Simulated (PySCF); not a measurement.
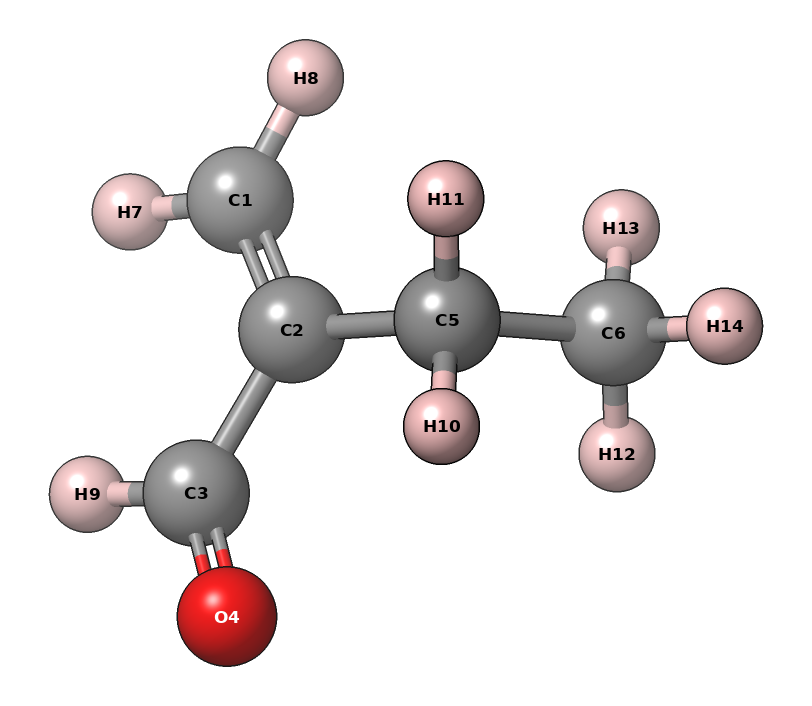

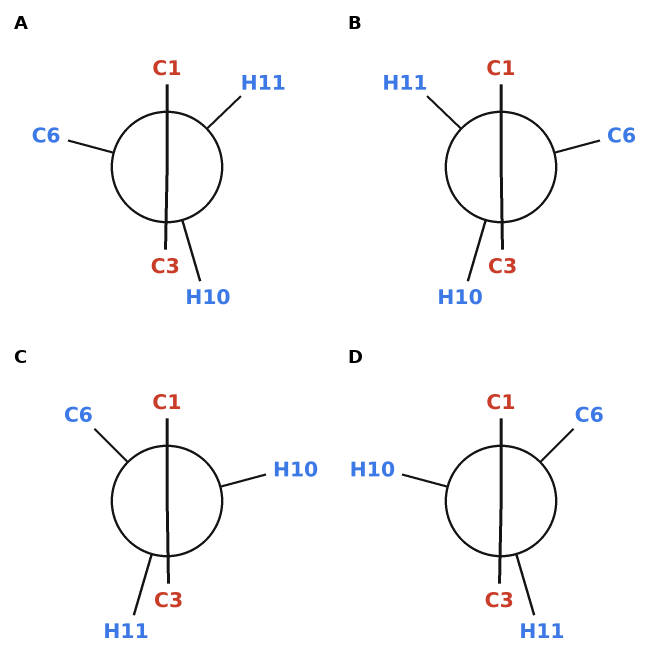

Atoms fade into the background with distance from the viewer. Bonds that would overlap in a projection are set slightly apart. Geometry: an image of a reaction path computed with GFN2-xTB, not a minimum.

**Which Newman projection shows the view along C2–C5, with C2 in front?**

A. The torsion angle C1–C2–C5–C6 is −75°, synclinal (gauche).

Run time: the PBE0/pcSseg-1 NMR shielding run behind this (14 atoms in its input) took 35 s of wall time on one thread (processor not recorded).
